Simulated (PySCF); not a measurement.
C₃H₈O₂ (SMILES COCCO)

Input file:

```
{"job": {"kind": "nmr", "xc": "PBE0", "basis": "pcSseg-2"}, "charge": 0, "multiplicity": 1}
C      1.183719     0.822955    -1.334654
O      0.004953     0.314585    -0.774429
C      0.233226    -0.434955     0.394215
C     -1.112316    -0.802452     0.963766
O     -1.861681     0.338473     1.304643
H      1.709200     1.484049    -0.632193
H      1.868223     0.015735    -1.628800
H      0.908866     1.393642    -2.221746
H      0.816568    -1.340773     0.168165
H      0.798116     0.165409     1.123005
H     -0.976916    -1.386287     1.877100
H     -1.651159    -1.428154     0.238280
H     -1.849374     0.912071     0.531615
```

Launched as:

```sh
OMP_NUM_THREADS=2 python probes_run.py task.json out
```

Geometry: PBE0-D3(BJ)/def2-TZVP.

Level of theory: PySCF, PBE0/pcSseg-2, SCF density, gas phase, non-relativistic.

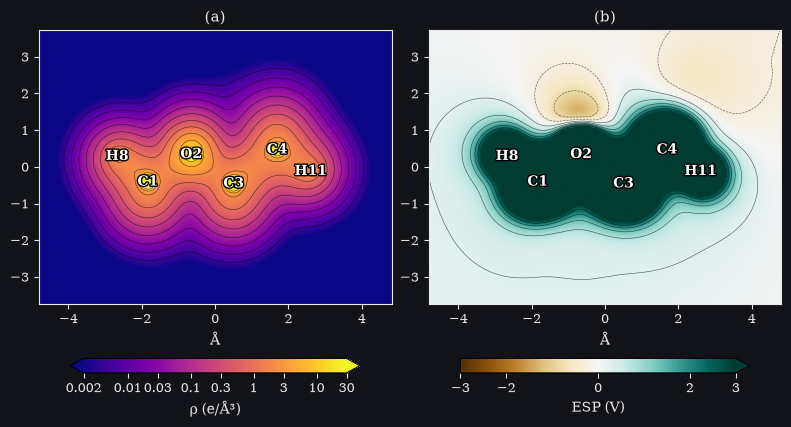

Figure 1. (a) total electron density; (b) molecular electrostatic potential on the plane of atoms O2, C1 and H8.

### What do the fields say about this system?

- The plane passes through C, O and H nuclei.
- C–O (1.40 Å): ρ is about 2.1 e/Å³ halfway, with its minimum of 1.8 e/Å³ about 0.5 Å from C.
- C–C (1.51 Å): the density is about 1.8 e/Å³ at the midpoint.
- C–H (1.09 Å): ρ at the midpoint is about 2.1 e/Å³.
- In this plane, outside the dense part of the molecule, the potential is most negative (−1.3 V) near O2.

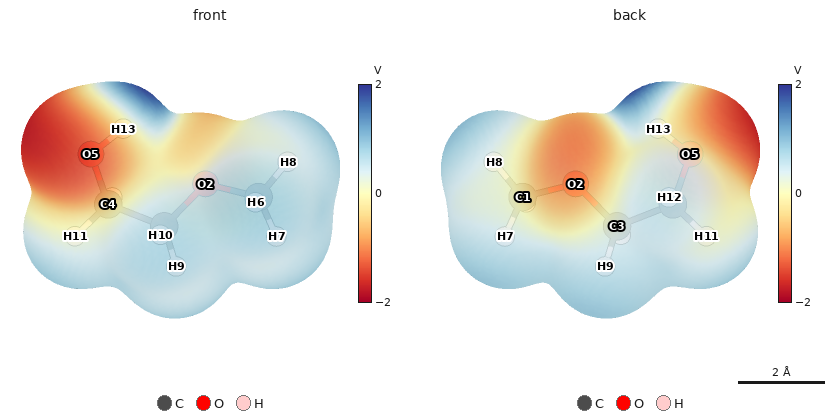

Figure 2. The molecular electrostatic potential painted on the density surface at 0.002 e/bohr³, seen from the front and from behind; red is negative and blue positive.

### Which sites attract a positive test charge, and which a negative one?

A positive charge is drawn to the negative regions and a negative charge to the positive ones. The most negative region (about −1.7 V) lies over O5, the most positive (about +1.7 V) over H13. O5 is a likely acceptor of a hydrogen bond.

### What dipole moment does the calculation give?

Its dipole moment is 2.34 D.

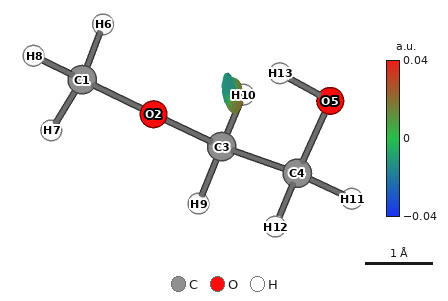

Figure 3. Non-covalent interaction (NCI) plot: the surface where the reduced density gradient is 0.5, for densities under 0.05 a.u., coloured by sign(λ₂)ρ; seen at an oblique angle.

### Which non-covalent interactions does the plot reveal?

H13···O2 (2.3 Å): a hydrogen bond (blue, attractive).

Run time: the PBE0/pcSseg-2 NMR shielding run behind this (13 atoms in its input) took 49 s (wall time) on 2 threads of AMD EPYC, with a peak memory of 1.9 GiB. The host was shared with other jobs.
